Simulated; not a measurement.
# P on the In site in InP: how the atoms around it move

P on the In site in InP, a crystal with space group F4̄3m: neutral, in a supercell of 54 atoms whose total spin moment was set to 2 μB. The atoms were relaxed with r²SCAN.

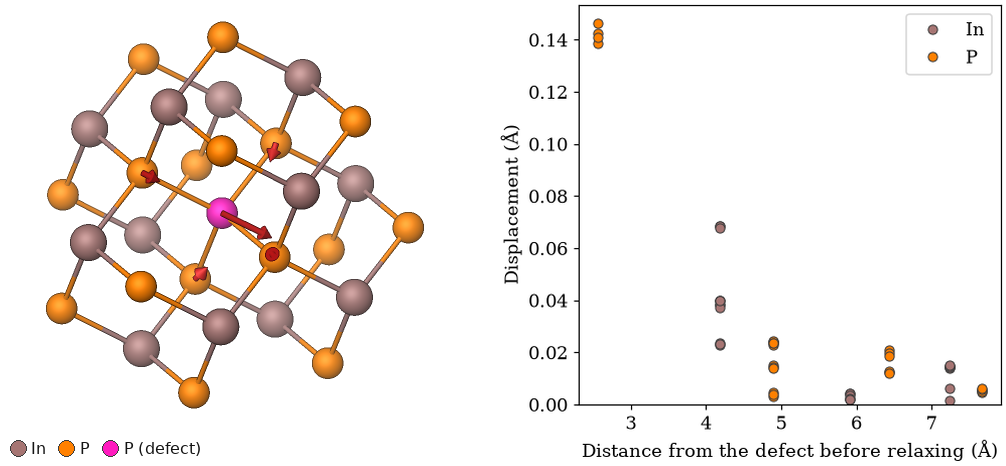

Left: the surroundings of the defect before relaxing, with arrows 4 times as long as the displacements. Right: how far each other atom moves.

The nearest neighbours of the P atom are four P. Some of them move toward it and others away: P from 2.56 Å to 2.31–2.81 Å. P itself leaves the site's centre by 0.40 Å. The largest displacement of another atom is 0.15 Å; beyond 6.3 Å, half the shortest distance between a defect and its periodic image, no atom moves by more than 0.03 Å.

Cost of the run (relaxation of atoms, r2SCAN, spin-polarised, In13P14, 54 atoms, k-mesh 2×2×2, cutoff 500 eV): 38 min of wall time on 4 threads of Arm Neoverse V2, shared host.
